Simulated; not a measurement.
# C2H2BNSe: geometry optimisation

Aim: relax C2H2BNSe at this level.

Method: RKS r2SCAN-D4/def2-SVP; program: unnamed code.

### Step 1. The system as given

SMILES `B1N=C=C[Se]1`, 7 atoms, charge 0, spin multiplicity 1.

Atoms are counted from 1 here; the program's logs count them from 0.

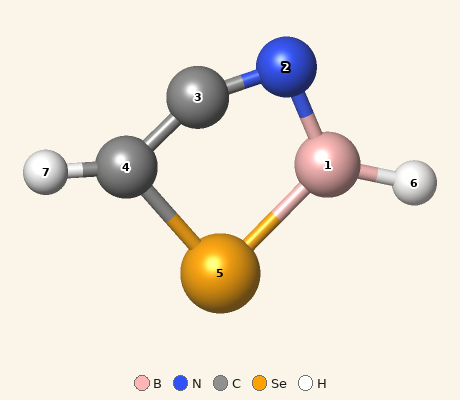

As it starts; boron pink, nitrogen blue, carbon grey, selenium orange, hydrogen white; atoms are numbered from 1 in the order of the file.

As a file:

```
B    -0.82381    0.79114    0.60203
N    -1.10750   -0.63200    0.67278
C    -0.11433   -0.98541   -0.00488
C     0.98720   -0.75992   -0.70642
Se    0.85537    1.17514   -0.46471
H    -1.47693    1.67650    1.10061
H     1.74112   -1.33354   -1.24520
```

### Step 2. Relaxation

input.yaml

```yaml
crystal:
  periodic: [false, false, false]
  atoms:
    - { symbol: B, position_ang: [-0.823813, 0.791136, 0.602027] }
    - { symbol: "N", position_ang: [-1.107504, -0.632004, 0.672775] }
    - { symbol: C, position_ang: [-0.114334, -0.985408, -0.004884] }
    - { symbol: C, position_ang: [0.987198, -0.759925, -0.706421] }
    - { symbol: Se, position_ang: [0.855366, 1.175137, -0.464714] }
    - { symbol: H, position_ang: [-1.47693, 1.676499, 1.100615] }
    - { symbol: H, position_ang: [1.741117, -1.333536, -1.245197] }
basis:
  gaussian: { orbitals: def2-SVP }
hamiltonian:
  xc: r2scan
  dispersion: d4
output:
  forces: true
relax:
  f_tol: 0.003
  max_steps: 120
```

Command:

```
$ dft run input.yaml --threads 1 --pin off --max-ram 2560MiB --backend cpu --events-out ev --progress --plain --runs-dir out
```

Output, shortened:

```text
Warning: RAYON_NUM_THREADS=1 ignored (pool sized by the plan → 1); use --threads N
[...]
Functional definition: r2SCAN
[...]
1104 factors; their error is unknown
[...]
mean field -69606.67833165 eV, -2557.9982475870 hartree, gradient 1.3e-5 eV, S^2 0.000000; 0 other end points of the search recorded, 0 dependent functions left out
[...]
reference -69606.67833947 eV, -2557.9982478744 hartree; 30, 30 occupied and 68, 68 virtual orbitals, 1104 factors
relax step   1: F+E_penalty+E_count = -69606.72171510 eV  Δ(F+E_penalty+E_count) = +0.000e0 eV  max|allowed force component| = 4.617e-1 eV/Å  Δτ_max = 0.0000 Å  (30 SCF iters, accepted)
[...]
relax step   5: F+E_penalty+E_count = -69606.72864957 eV  Δ(F+E_penalty+E_count) = -6.256e-5 eV  max|allowed force component| = 9.606e-3 eV/Å  Δτ_max = 0.0025 Å  (35 SCF iters, accepted)
[...]
relax step   6: F+E_penalty+E_count = -69606.72865349 eV  Δ(F+E_penalty+E_count) = -3.919e-6 eV  max|allowed force component| = 2.081e-3 eV/Å  Δτ_max = 0.0004 Å  (21 SCF iters, accepted)
1104 factors; their error is unknown
[...]
mean field -69606.68522753 eV, -2557.9985010058 hartree, gradient 5.6e-5 eV, S^2 0.000000; 1 other end points of the search recorded, 0 dependent functions left out
[...]
reference -69606.68523534 eV, -2557.9985012929 hartree; 30, 30 occupied and 68, 68 virtual orbitals, 1104 factors
Total energy: -69606.72866130 eV, -2558.0000971675 hartree
Atom 0 at    -0.820811     0.790939     0.600112 Å, force     0.000758     0.001150    -0.000333 eV/Å
Atom 1 at    -1.098602    -0.626989     0.667453 Å, force     0.000630    -0.001307    -0.000466 eV/Å
Atom 2 at    -0.113631    -0.985770    -0.005195 Å, force    -0.002081    -0.000450     0.001291 eV/Å
Atom 3 at     0.981861    -0.757618    -0.702811 Å, force     0.001326     0.001360    -0.000773 eV/Å
Atom 4 at     0.852620     1.170067    -0.463085 Å, force    -0.000159    -0.000219     0.000128 eV/Å
Atom 5 at    -1.472104     1.667815     1.096481 Å, force    -0.000139    -0.000160    -0.000010 eV/Å
Atom 6 at     1.731768    -1.326545    -1.238753 Å, force    -0.000335    -0.000375     0.000164 eV/Å
Dipole moment:     0.297419    -0.140957    -0.205741 e Å
```

Run time: 30 s. Hardware: 1 thread of Intel Xeon Platinum 8375C at 2.90GHz (Ice Lake), shared host; peak memory 0.18 GiB.

Energy and force along the way:

| step | energy from step 1 (eV) | largest force component (eV/Å) |
| --- | --- | --- |
| 1 | 0.0000 | 0.4617 |
| 2 | -0.0063 | 0.1413 |
| 3 | -0.0068 | 0.0461 |
| 4 | -0.0069 | 0.0380 |
| 5 | -0.0069 | 0.0096 |
| 6 | -0.0069 | 0.0021 |

Bonds that changed most:

| bond | before (Å) | after (Å) | change (Å) |
| --- | --- | --- | --- |
| B1–H6 | 1.208 | 1.200 | -0.008 |
| C4–Se5 | 1.955 | 1.947 | -0.008 |
| N2–C3 | 1.253 | 1.246 | -0.008 |
| B1–Se5 | 2.026 | 2.019 | -0.008 |
| C4–H7 | 1.090 | 1.083 | -0.007 |
| C3–C4 | 1.325 | 1.319 | -0.007 |
| B1–N2 | 1.453 | 1.446 | -0.006 |

### Step 3. Summary of results

| quantity | value |
| --- | --- |
| energy gained | 0.0069 eV |
| root mean square move | 0.009 Å |
| dipole moment | 1.86 D |

**Reading.** Bond lengths: B1–N2 1.446 Å, B1–Se5 2.019 Å, B1–H6 1.200 Å, N2–C3 1.246 Å, C3–C4 1.319 Å, C4–Se5 1.947 Å, C4–H7 1.083 Å. Angles: N2–B1–Se5 111.6°, N2–B1–H6 126.4°, Se5–B1–H6 122.1°, B1–N2–C3 96.0°, N2–C3–C4 153.2°, C3–C4–Se5 92.9°, C3–C4–H7 138.2°, Se5–C4–H7 128.8°, B1–Se5–C4 86.2°. No frequencies were computed here.
